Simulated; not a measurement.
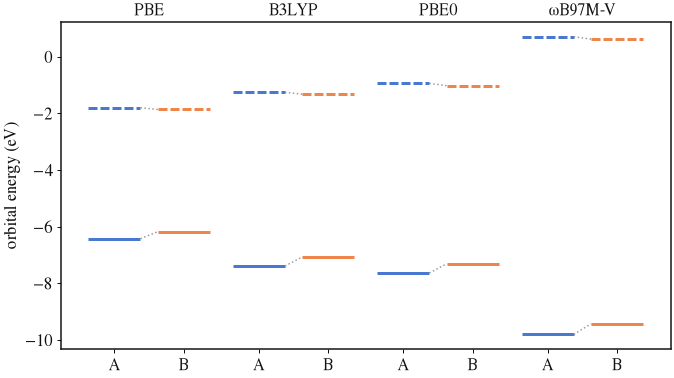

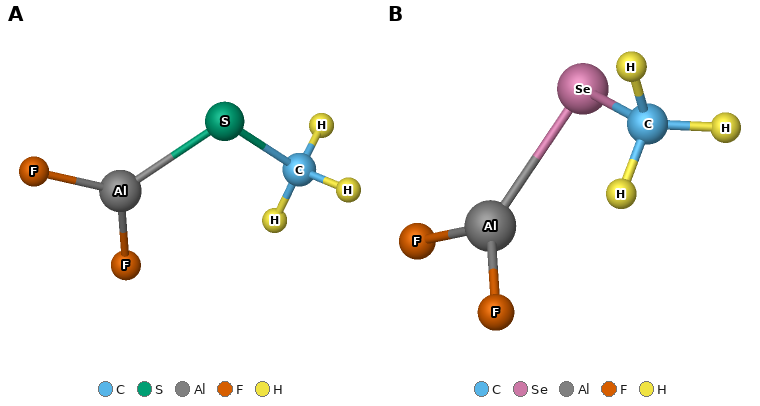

One change: A, CH₃AlF₂S (SMILES C[S][Al]([F])[F]), becomes B, CH₃AlF₂Se (SMILES C[Se][Al]([F])[F]). CH₃S (bound through S) on Al is replaced by CH₃Se (bound through Se). HOMO (solid) and LUMO (dashed) computed in def2-TZVPP at PBE0-D4/def2-TZVP geometries, both minima by their frequencies, gas phase. Empty levels above zero depend strongly on the basis.

> What does the change do to HOMO and LUMO?

PBE: the HOMO rises by 0.25 eV, the LUMO falls by 0.06 eV, and the separation goes from 4.62 to 4.32 eV. B3LYP: the HOMO rises by 0.32 eV, the LUMO falls by 0.07 eV, and the separation goes from 6.14 to 5.75 eV. PBE0: the HOMO rises by 0.33 eV, the LUMO falls by 0.08 eV, and the separation goes from 6.70 to 6.29 eV. ωB97M-V: the HOMO rises by 0.37 eV, the LUMO falls by 0.09 eV, and the separation goes from 10.51 to 10.05 eV.

> Do the functionals agree on the effect?

They agree on the direction for both levels; the HOMO shift lies between 0.25 and 0.37 eV and the LUMO shift between −0.09 and −0.06 eV, while the separations themselves differ by up to 5.9 eV between functionals.

Caveats: one conformer of each flexible molecule.
